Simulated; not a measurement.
# Hybrid functionals on random alloy of the diamond Si-Ge line, x = 0.125 (64 atoms)

What does exact exchange change in random alloy of the diamond Si-Ge line, x = 0.125 (64 atoms)?

Calculated with an electronic-structure code; Kohn-Sham DFT, PBE, PAW (set soft_2), plane waves.

### Step 1. The structure

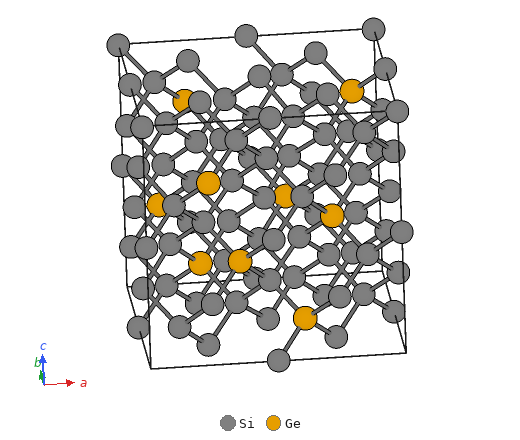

Start, viewed slightly off an axis; silicon grey, germanium orange. Bonds to atoms that aren't drawn are left out. Some periodic images of atoms are drawn too.

The cell holds 64 atoms: 56 Si and 8 Ge. Its edges and angles: a = 11.011 Å, b = 11.011 Å, c = 11.011 Å, α = 90.0°, β = 90.0°, γ = 90.0°. It derives from Si (diamond Si-Ge) and Ge, repeated 2×2×2. Diamond Si-Ge: 64 atoms, 8 of 64 Si sites given to Ge at random, cell and internal coordinates interpolated linearly between the end members (Vegard's rule); not relaxed, displaced by a Gaussian of 0.02 Å. Lattice constants are starting values near those of PBE.

Before any run, some limits are plain. The host structure and its lattice constant were typed by rule, without a check against the phase diagram. The Brillouin zone is sampled at Γ only, in a cell whose shortest periodic width is 11 Å.

### Step 2. Plane-wave single point

This run is the reference for what follows, at a cutoff of 420 eV.

The input, input.yaml:

```yaml
crystal:
  lattice:
    - [11.01075, 0.0, 0.0]
    - [0.0, 11.01075, 0.0]
    - [0.0, 0.0, 11.01075]
  atoms:
    - { symbol: Si, position: [0.99924, 0.9999, 0.99612] }
    - { symbol: Si, position: [0.12798, 0.12174, 0.12347] }
    - { symbol: Si, position: [0.00091, 0.24774, 0.24808] }
    - { symbol: Si, position: [0.12335, 0.376, 0.37916] }
    - { symbol: Si, position: [0.25008, 0.99797, 0.25098] }
    - { symbol: Ge, position: [0.37392, 0.12497, 0.37713] }
    - { symbol: Si, position: [0.24864, 0.25002, 0.9984] }
    - { symbol: Si, position: [0.37472, 0.37547, 0.1232] }
    - { symbol: Si, position: [0.99938, 0.99957, 0.49884] }
    - { symbol: Si, position: [0.12284, 0.12242, 0.62472] }
    - { symbol: Si, position: [0.99951, 0.25405, 0.74558] }
    - { symbol: Si, position: [0.1252, 0.37567, 0.87747] }
    - { symbol: Ge, position: [0.25091, 0.99847, 0.75] }
    - { symbol: Si, position: [0.37599, 0.12443, 0.8764] }
    - { symbol: Si, position: [0.24661, 0.25314, 0.50267] }
    - { symbol: Si, position: [0.37439, 0.37611, 0.62509] }
    - { symbol: Si, position: [0.99849, 0.50016, 0.00182] }
    - { symbol: Si, position: [0.12431, 0.62432, 0.12486] }
    - { symbol: Si, position: [0.00079, 0.75232, 0.24885] }
    - { symbol: Ge, position: [0.12592, 0.87539, 0.37162] }
    - { symbol: Ge, position: [0.24924, 0.49976, 0.24993] }
    - { symbol: Si, position: [0.37559, 0.62129, 0.37508] }
    - { symbol: Si, position: [0.24877, 0.74739, 0.00095] }
    - { symbol: Si, position: [0.37634, 0.87381, 0.12653] }
    - { symbol: Si, position: [0.99931, 0.50012, 0.498] }
    - { symbol: Si, position: [0.12788, 0.62017, 0.62483] }
    - { symbol: Si, position: [0.00126, 0.74631, 0.74966] }
    - { symbol: Si, position: [0.12486, 0.8765, 0.87727] }
    - { symbol: Si, position: [0.24927, 0.49749, 0.75248] }
    - { symbol: Si, position: [0.37721, 0.62416, 0.87564] }
    - { symbol: Si, position: [0.25069, 0.75103, 0.50037] }
    - { symbol: Si, position: [0.37756, 0.87184, 0.62689] }
    - { symbol: Si, position: [0.50069, 0.99961, 0.00213] }
    - { symbol: Ge, position: [0.62074, 0.12711, 0.1257] }
    - { symbol: Si, position: [0.49794, 0.25079, 0.24945] }
    - { symbol: Si, position: [0.6297, 0.37833, 0.3758] }
    - { symbol: Si, position: [0.74869, 0.99894, 0.24941] }
    - { symbol: Si, position: [0.87398, 0.12336, 0.37393] }
    - { symbol: Si, position: [0.7495, 0.24906, 0.99873] }
    - { symbol: Si, position: [0.87331, 0.37963, 0.12232] }
    - { symbol: Si, position: [0.49814, 0.00079, 0.49941] }
    - { symbol: Si, position: [0.62577, 0.12645, 0.62729] }
    - { symbol: Si, position: [0.50137, 0.24819, 0.75201] }
    - { symbol: Si, position: [0.62179, 0.37479, 0.8741] }
    - { symbol: Si, position: [0.74807, 0.00107, 0.74967] }
    - { symbol: Si, position: [0.87685, 0.12231, 0.87654] }
    - { symbol: Ge, position: [0.7509, 0.25023, 0.49742] }
    - { symbol: Si, position: [0.87454, 0.37219, 0.62122] }
    - { symbol: Si, position: [0.50596, 0.50176, 0.00326] }
    - { symbol: Si, position: [0.62422, 0.62626, 0.12627] }
    - { symbol: Si, position: [0.50109, 0.75001, 0.24959] }
    - { symbol: Ge, position: [0.62124, 0.87611, 0.37577] }
    - { symbol: Si, position: [0.75203, 0.4995, 0.25316] }
    - { symbol: Si, position: [0.87419, 0.62272, 0.3767] }
    - { symbol: Si, position: [0.74915, 0.74772, 0.00023] }
    - { symbol: Si, position: [0.87637, 0.87544, 0.1259] }
    - { symbol: Si, position: [0.50746, 0.50149, 0.50278] }
    - { symbol: Si, position: [0.62139, 0.62566, 0.62641] }
    - { symbol: Si, position: [0.49934, 0.74841, 0.75072] }
    - { symbol: Si, position: [0.62443, 0.87392, 0.87709] }
    - { symbol: Si, position: [0.75243, 0.50055, 0.74917] }
    - { symbol: Ge, position: [0.87593, 0.62651, 0.87615] }
    - { symbol: Si, position: [0.74736, 0.74939, 0.50065] }
    - { symbol: Si, position: [0.87613, 0.87675, 0.62638] }
kpoints:
  mp_grid: { grid: [1, 1, 1] }
hamiltonian:
  xc: pbe
scf:
  occupations: { method: fixed }
output:
  forces: true
  stress: true
  populations: true
  dos:
    method: { smearing: { sigma: 0.08 } }
    de: 0.1
    projected: { site_lists: { Ge: [Ge], Si: [Si] } }
  eigenvalues: true
  write_density: true
  write_potential: true
  volumetric_format: npy
```

Launch:

```sh
$ dft run input.yaml --threads 4 --pin off --max-ram 15872MiB --backend cpu --events-out ev --progress --plain --runs-dir out
```

Numbers of over 12 decimals in the logs are rounded to 6 here.

What it wrote:

```text
Engine: dft, x86_64-unknown-linux-gnu
Pseudopotentials: kind: paw
Pseudopotential: Si, paw, valence charge 4, recommended cutoff 420 eV (normal), Si.paw
Pseudopotential: Ge, paw, valence charge 14, recommended cutoff 420 eV (normal), Ge.paw
[... 5 lines on functional and potentials left out ...]
Crystal: 64 atoms, lattice volume = 1334.906 Å³
Basis set: ecut = 420 eV, 26001 PW (Γ), exchange–correlation on 150×150×150 points (8 copies of the dense FFT grid, shifted against one another)
Bands: 232, of which v1, the nominal top of the filled ones, is band 168 counted from 1 (167 counted from 0)
Symmetry: 1 space group operations
Space group: P1 (ITA 1), of the structure as read, at distance tolerance 1.1e-4 Å
k-points: 1
[... 5 lines on functional and potentials left out ...]
Initial density: superposition of atomic densities (neutral atoms: chi_scale 0, normalization atom), corrected by the library's trained network
Initial wavefunctions: pseudopotential atomic-orbital guess
Functional: x = pbe(κ = 0.804, μ = 0.219515), c = pbe(β = 0.066725)
SCF iter   1: F=—  HF=-69957.174565 eV  |F-HF|=—  |Δ(HF+E_count)|=         —  Δρ=1.87e-3  dr2=7.60e-2  ethr=1.77e-3  ⟨swp⟩=5.0  Hψ=817  notcnv=0  defer=58
preconditioner: auto → Resta (q_TF=auto, 2.168 Å⁻¹)  ε∞=5.2  [insulator: Δε(μ)=0.650 eV  Ē_g=7.936 eV  n_scr=250 (ndim 8)  ℏωp=16.3 eV  f_vac=0.000  ε∞_Penn≈5.2]
SCF iter   2: F=—  HF=-69957.161228 eV  |F-HF|=—  |Δ(HF+E_count)|=   1.33e-2  Δρ=1.17e-3  dr2=2.93e-2  ethr=2.26e-5  ⟨swp⟩=2.0  Hψ=437  notcnv=0  defer=62
SCF iter   3: F=—  HF=-69957.160017 eV  |F-HF|=—  |Δ(HF+E_count)|=   1.21e-3  Δρ=5.61e-4  dr2=3.91e-3  ethr=8.73e-6  ⟨swp⟩=2.0  Hψ=344  notcnv=0  defer=62
SCF iter   4: F=—  HF=-69957.156558 eV  |F-HF|=—  |Δ(HF+E_count)|=   3.46e-3  Δρ=1.82e-4  dr2=3.74e-4  ethr=1.16e-6  ⟨swp⟩=2.0  Hψ=344  notcnv=0  defer=62
SCF iter   5: F=—  HF=-69957.156929 eV  |F-HF|=—  |Δ(HF+E_count)|=   3.70e-4  Δρ=5.41e-5  dr2=4.75e-5  ethr=1.11e-7  ⟨swp⟩=2.0  Hψ=342  notcnv=0  defer=58
SCF iter   6: F=—  HF=-69957.156336 eV  |F-HF|=—  |Δ(HF+E_count)|=   5.93e-4  Δρ=1.06e-5  dr2=1.42e-6  ethr=1.41e-8  ⟨swp⟩=2.0  Hψ=342  notcnv=0  defer=58
SCF iter   7: F=—  HF=-69957.156339 eV  |F-HF|=—  |Δ(HF+E_count)|=   2.64e-6  Δρ=3.20e-6  dr2=1.48e-7  ethr=4.23e-10  ⟨swp⟩=2.0  Hψ=342  notcnv=0  defer=58
SCF iter   8: F=-69957.156339 eV  HF=-69957.156339 eV  |F-HF|=3.58e-9  |Δ(HF+E_count)|=   2.30e-8  Δρ=1.02e-6  dr2=1.23e-8  ethr=2.98e-11  ⟨swp⟩=28.0  Hψ=2567  notcnv=0
SCF 1 converged in 8 iterations: F = -69957.156339 eV  dr2 = 1.23e-8
  greatest PAW one-centre occupation: 0.998 electrons in one spin orbital (limit 2), on the Ge atom at site 5 (counted from 0), in its partial waves of l = 2
SCF converged after 8 iterations
Free energy (F): -69957.156339 eV
Harris-Foulkes:  -69957.156339 eV  (|F-HF|=3.58e-9)
Internal energy: -69957.156339 eV  (E = F + TS)
E sigma→0 (E₀):  -69957.156339 eV
Fermi energy:    6.376868 eV
--- Per-component energies (eV) ---
  E_band       = -1093.671280
  E_kinetic    = 3151.337660
  E_local      = -26937.452927  (includes V_loc(G=0)·N_el)
  E_nonlocal   = 4798.285128
  E_hartree    = 11838.959957
  E_xc         = -3686.671272
  E_vxc        = -3124.446804  (∫ρ·V_xc dr)
  E_paw        = -44884.095587  (= ΣΔE_a)
  E_vpaw       = -2659.318568  (= ΣTr[D̂ρ^β])
  E_aug_tail   = 0.002141  (compensation charges beyond the density's cutoff)
  E_ewald      = -14237.521439
  E_smearing   = -0.000000  (= −TS)
  E_closure    = 0.000000  (closes the sum)
  Σ components = -69957.156339   (vs F -69957.156339, Δ=0.00e0)
--- Forces (eV/Å), atoms counted from 1 ---
  atom   1  Si     0.22957109    -0.13945989     0.73191541
  atom   2  Si    -0.32122174     0.15813160     0.00103852
  atom   3  Si    -0.08477814     0.31010602     0.03054709
  atom   4  Si    -0.21669612    -0.45025086    -0.54828716
  atom   5  Si     0.38955665     0.27072032    -0.70880333
  atom   6  Ge    -0.30228272     0.37667621    -0.11580074
  atom   7  Si     0.32794576    -0.12511336     0.17948026
  atom   8  Si     0.23768392    -0.16293283    -0.18725859
  atom   9  Si    -0.20511386     0.15770093     0.13956387
  atom  10  Si    -0.03691145     0.54840330    -0.16361193
  atom  11  Si     0.11273992    -0.61877450     0.65637280
  atom  12  Si    -0.40190326    -0.09354106    -0.26630979
  atom  13  Ge     0.01886476     0.07904570     0.04155389
  atom  14  Si     0.14705768     0.13789610     0.12948538
[...]
atom  63  Si     0.38213685    -0.02856744     0.35060931
  atom  64  Si    -0.18535303    -0.41890594    -0.13669554
  max |Σ_I F_I| component: 2.49e-6 eV/Å
--- Stress (GPa, compression-positive) ---
        0.563030      -0.157593       0.025128
       -0.157593       0.572954       0.059571
        0.025128       0.059571       0.585250
  P = ⅓ Tr σ = 0.5737 GPa (5.737 kbar)
--- Band table (eV) ---
  k-point 0: bands = ["-17.8539", "-17.8520", "-17.8496", "-17.8428", [... 216 levels ...], "10.6361", "10.6499", "10.6617", "10.6810", "10.6935", "10.7103", "10.9306", "10.9369", "10.9553", "10.9659", "10.9783", "10.9969"]
--- Löwdin populations: 64 sites ---
  site symbol       q [e]
     0     Si      3.9591
     1     Si      3.9661
     2     Si      3.9766
[...]
63     Si      3.9705
  spilling = 0.006478 (of n_electrons = 336.000000)
```

Wall time 19 s (4 threads of Intel Xeon Platinum 8488C (Sapphire Rapids), shared host); peak memory 1.4 GiB; 40 s of CPU time.

Read from the output:

| Item | Value |
| --- | --- |
| free energy | -69957.1563 eV |
| free energy per atom | -1093.0806 eV/atom |
| SCF cycles | 8 |
| pressure | 0.5737 GPa |
| r.m.s. force component | 0.3669 eV/Å |
| longest force | 1.11 eV/Å |
| Fermi energy | 6.377 eV |
| gap (highest filled to lowest empty level) | 0.6335 eV |
| spilling of the projection | 0.006478 |

The r.m.s. force component of 0.37 eV/Å and the pressure of 0.57 GPa set the scale for the differences below.

### Step 3. Functional HSE06

HSE06 mixes in a quarter of exact exchange at short range, which counters self-interaction, at a higher cost.

This step: Kohn-Sham DFT, HSE06, PAW (set soft_2), plane waves.

input.yaml, as its differences from that of step 2:

```diff
@@ -10,3 +10,3 @@
 hamiltonian:
-  xc: pbe
+  xc: hse06
 scf:
@@ -22,4 +22 @@
   eigenvalues: true
-  write_density: true
-  write_potential: true
-  volumetric_format: npy
```

What it wrote:

```text
Warning: output.stress: scf.convergence.dr2_threshold = 1e-7 eV (the SCF's general default) is looser than the 1.6e-9 eV advised for a printed stress (1e-10 eV for each atom of the cell: 64, of which 16 are counted). What an SCF threshold leaves in a stress goes as its square root, and in the free energy as the threshold itself, and one threshold admits the most on a small cell: [...]
Warning: output.stress: scf.exx.energy_threshold = 1e-6 eV is looser than the 1.6e-7 eV advised for a stress under a hybrid functional (1e-8 eV for each atom of the cell: 64, of which 16 are counted). Every SCF of the exchange loop can meet its threshold on dr2 while the loop round them stops early: [...]
exact exchange: scf.exx.singularity resolves to wigner_seitz, which cuts the screened interaction at the faces of the exchange supercell's Wigner-Seitz cell, so that each pair interacts once, at the shortest of its separations (the periodic images that this leaves out come, [...]
[...]
davidson cushion auto → on  (no smearing: the cushion is to keep the highest requested band from converging to the state above it; pin scf.eigensolver.cushion to override)
Crystal: 64 atoms, lattice volume = 1334.906 Å³
Basis set: ecut = 420 eV, 26001 PW (Γ), exchange–correlation on 150×150×150 points (8 copies of the dense FFT grid, shifted against one another)
Bands: 232, of which v1, the nominal top of the filled ones, is band 168 counted from 1 (167 counted from 0)
Symmetry: 1 space group operations
[...]
k-points: 1
[...]
SCF iter   1: F=—  HF=-69956.987289 eV  |F-HF|=—  |Δ(HF+E_count)|=         —  Δρ=1.66e-3  dr2=5.82e-2  ethr=1.77e-3  ⟨swp⟩=18.0  Hψ=1373  notcnv=0
[...]
SCF iter   5: F=—  HF=-69956.999284 eV  |F-HF|=—  |Δ(HF+E_count)|=   6.27e-6  Δρ=8.64e-5  dr2=1.11e-4  ethr=1.49e-7  ⟨swp⟩=4.0  Hψ=636  notcnv=0
SCF iter   6: F=-69956.999333 eV  HF=-69956.999316 eV  |F-HF|=1.67e-5  |Δ(HF+E_count)|=   3.19e-5  Δρ=4.82e-5  dr2=2.64e-5  ethr=3.30e-8  ⟨swp⟩=4.0  Hψ=586  notcnv=0
SCF 1 stopped early in 6 iterations: F = -69956.999333 eV  dr2 = 2.64e-5
[...]
Exchange kernel: α = 0.2500, screened, ω = 0.2079 Å⁻¹, Wigner–Seitz truncation, v(0) = 948.5193 eV·Å³, q-mesh 1×1×1, nearest image of the exchange supercell L = 11.01 Å, pair-density grid 48×48×48, without the augmentation charges, whose exchange is taken in its separable form (sized by the pseudopotential files, [...]
Frozen-core exchange: fock
SCF iter   1: F=—  HF=-69991.846695 eV  |F-HF|=—  |Δ(HF+E_count)|=         —  Δρ=5.23e-3  dr2=1.86e-1  ethr=7.87e-8  ⟨swp⟩=13.0  Hψ=1707  notcnv=0
[...]
SCF iter   7: F=—  HF=-69991.850693 eV  |F-HF|=—  |Δ(HF+E_count)|=   3.53e-3  Δρ=1.37e-4  dr2=5.67e-4  ethr=6.49e-8  ⟨swp⟩=5.0  Hψ=952  notcnv=0
SCF iter   8: F=-69991.850541 eV  HF=-69991.850548 eV  |F-HF|=7.00e-6  |Δ(HF+E_count)|=   1.45e-4  Δρ=2.28e-5  dr2=1.84e-5  ethr=6.49e-8  ⟨swp⟩=4.0  Hψ=648  notcnv=0
SCF 2 stopped early in 8 iterations: F = -69991.850541 eV  dr2 = 1.84e-5
  Residual-converged pass: ⟨swp⟩=4.0  Hψ=720  notcnv=0  max |occ|·‖R‖ = 6.4e-6 eV (tolerance 6.7e-6 eV)  dr2=1.80e-5  dr2_onsite=1.89e-7  max |Δocc| = 0.0e0
hybrid outer 1: dexx = +1.477e-1 eV, tail = 1.62e-4 eV
[...]
Frozen-core exchange: fock
SCF iter   1: F=—  HF=-69991.850594 eV  |F-HF|=—  |Δ(HF+E_count)|=         —  Δρ=2.95e-5  dr2=2.17e-5  ethr=2.41e-7  ⟨swp⟩=3.0  Hψ=551  notcnv=0
[...]
SCF iter   5: F=—  HF=-69991.850593 eV  |F-HF|=—  |Δ(HF+E_count)|=   5.78e-8  Δρ=7.84e-7  dr2=4.02e-8  ethr=4.63e-11  ⟨swp⟩=4.0  Hψ=644  notcnv=0
SCF iter   6: F=-69991.850593 eV  HF=-69991.850593 eV  |F-HF|=3.48e-9  |Δ(HF+E_count)|=   1.06e-8  Δρ=2.74e-7  dr2=9.78e-9  ethr=7.76e-12  ⟨swp⟩=4.0  Hψ=674  notcnv=0
SCF 3 converged in 6 iterations: F = -69991.850593 eV  dr2 = 9.78e-9
[...]
hybrid outer 2: dexx = +3.652e-6 eV, tail = 4.28e-8 eV, Δε = 2.58e-3 eV (about 5.86e-5 eV left of the loop's levels), ΔF = 4.81e-3 eV/Å (tail 5.05e-4)
hybrid SCF converged: 2 outer / 14 inner (+6 warm-up), last move |dexx| = 3.65e-6 eV, tail = 4.28e-8 eV
Stability not checked: this state was not tested for a lower state beside it, because the functional holds exact exchange (a hybrid, or Hartree-Fock), whose exchange loop this test does not read (fock_operator; see scf.lower_state_search)
Free energy (F): -69991.850593 eV
Frozen-core exchange: fock
[...]
Internal energy: -69991.850593 eV  (E = F + TS)
E sigma→0 (E₀):  -69991.850593 eV
Fermi energy:    6.005999 eV
[...]
Σ components = -69991.850593   (vs F -69991.850593, Δ=1.46e-11)
--- Forces (eV/Å), atoms counted from 1 ---
  atom   1  Si     0.24516149    -0.14608909     0.77543799
  atom   2  Si    -0.34140632     0.17658471     0.00183176
  atom   3  Si    -0.09393096     0.33168493     0.03981224
  atom   4  Si    -0.19529532    -0.45356035    -0.61341042
[...]
atom  64  Si    -0.20563275    -0.45020142    -0.14599123
  max |Σ_I F_I| component: 5.56e-5 eV/Å
--- Stress (GPa, compression-positive) ---
       -1.163617      -0.160311       0.026103
       -0.160311      -1.155721       0.061882
        0.026103       0.061882      -1.142557
  P = ⅓ Tr σ = -1.1540 GPa (-11.540 kbar)
--- Band table (eV) ---
[...]
--- Löwdin populations: 64 sites ---
  site symbol       q [e]
     0     Si      3.9577
     1     Si      3.9638
     2     Si      3.9746
[...]
63     Si      3.9680
  spilling = 0.006836 (of n_electrons = 336.000000)
```

Run time: 2.3 min. Hardware: 4 threads; peak memory 3.2 GiB; 8.3 min of CPU time.

The program notes that the exchange threshold is loose for the stress and the SCF threshold is loose for the stress.

Forces differ from the reference by 23 meV/Å r.m.s., 6.2 % of their size; the pressure by -1.7 GPa and the gap by +0.62 eV. It took 2.3 min and 20 cycles; the reference's time can't be set against it, since the two runs asked for unlike analyses.

Numbers from this run:

```yaml
free_energy: -69991.8506 eV
free_energy_per_atom: -1093.6227 eV/atom
scf_cycles: 20
pressure: -1.154 GPa
r_m_s_force_component: 0.3808 eV/Å
longest_force: 1.184 eV/Å
fermi_energy: 6.006 eV
spacing_of_highest_filled_and_lowest_empty_level: 1.25 eV
spilling_of_the_projection: 0.006836
```

Length of the force by element:

```csv
element,coordination,atoms,mean length of the force (eV/Å),spread,least,most
Ge,all,8,0.443,0.184,0.102,0.681
Si,all,56,0.635,0.248,0.203,1.18
```

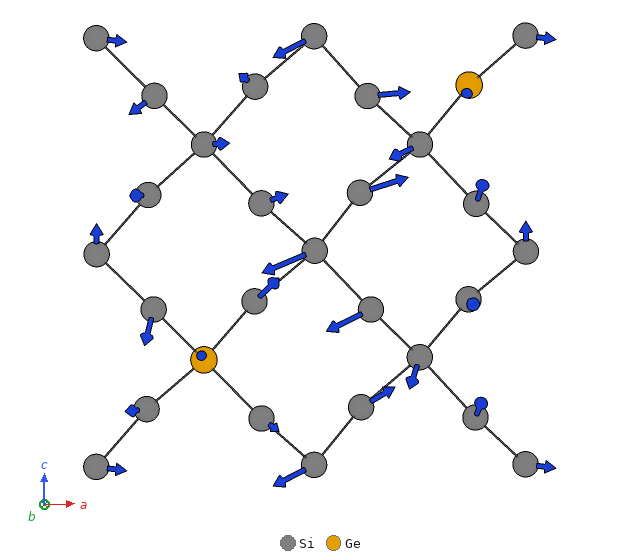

Forces as arrows; the longest in the cell is 1.18 eV/Å. Drawn is a slice 5 Å thick, seen along the normal of the ac plane.

Löwdin charges by element (they lack the spilled electrons, 0.036 e an atom on average):

```csv
element,coordination,atoms,mean charge (e),spread,least,most
Ge,all,8,-0.044,0.002,-0.0471,-0.0406
Si,all,56,0.0473,0.0133,0.0254,0.0832
```

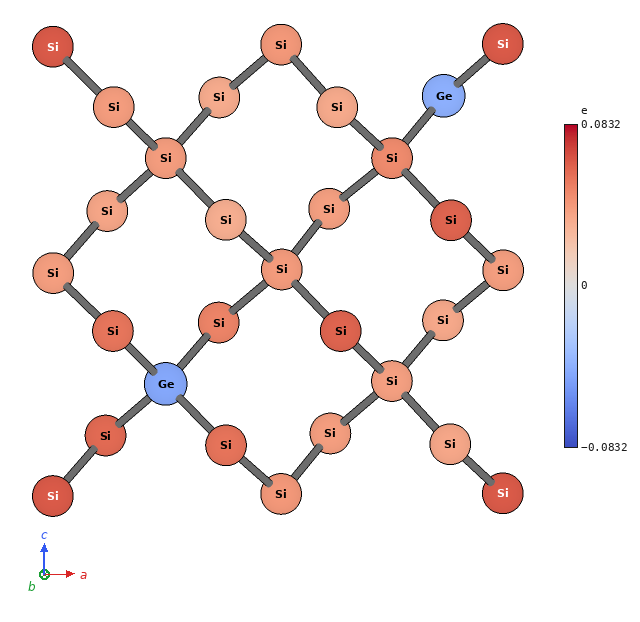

Atoms coloured by Löwdin charge. Drawn is a slice 5 Å thick, seen along the normal of the ac plane.

Charge against the make-up of the first shell:

```csv
Si neighbours of Si,atoms,mean charge (e)
2,4,0.077
3,24,0.056
4,28,0.036
```

Density of states as counts of states in windows of 1 eV (from the Fermi level), total and the larger projections:

```csv
from (eV),to (eV),total,Si p,Si s,Ge p
-10,-9,0.4,0.2,0.1,0.0
-9,-8,35.6,12.0,19.2,1.8
-8,-7,8.0,5.0,2.0,0.8
-7,-6,19.3,9.4,7.4,1.3
-6,-5,4.7,2.2,2.0,0.5
-5,-4,33.4,26.9,2.0,3.8
-4,-3,38.1,29.2,4.1,4.1
-3,-2,16.2,14.1,0.0,1.9
-2,-1,48.3,41.7,0.0,6.1
-1,0,3.1,2.6,0.0,0.4
0,1,2.9,2.4,0.0,0.4
1,2,27.5,13.8,7.7,1.6
2,3,6.3,2.2,2.9,0.3
3,4,42.1,20.8,8.4,2.6
4,5,21.1,12.8,0.2,1.7
```

The curve was stored every 0.10 eV, coarse against its broadening of 0.08 eV, so these counts are rough.

With fixed occupations the program's Fermi level is the highest filled level; weight inside the gap is the broadening of levels at its edges.

Between -26 and -10 eV lie 46 more states.

The stored curve holds about 256 of the 336 electrons; the rest, give or take the few that broadening carries across the Fermi level, lie in deeper levels below its range.

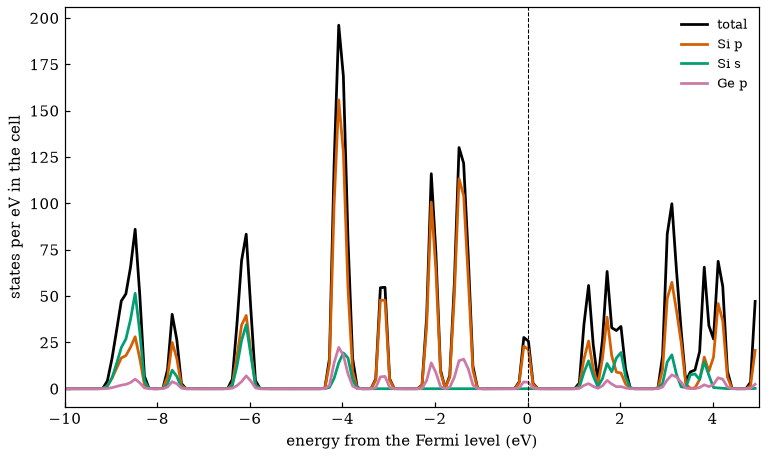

Total and projected density of states, with the broadening of the input.

The levels nearest the highest filled one (over half full), pooled over k-points and spins:

```csv
level less the highest filled one (eV),occupation
-1.31,2
-1.27,2
-1.27,2
-0.0664,2
-0.0334,2
0,2
1.25,0
1.26,0
1.29,0
1.32,0
1.34,0
1.40,0
```

[end of part 1 of 4]

[Logs are printed without paths, hosts, clocks, repeated set-up lines and the standing remarks that a program may print on its own settings, such as how far it seeks lower states.]

[Hosts, paths, dates, database ids (printed as entryN), source tags and the programs' standing remarks are cut or masked in the printed files.]
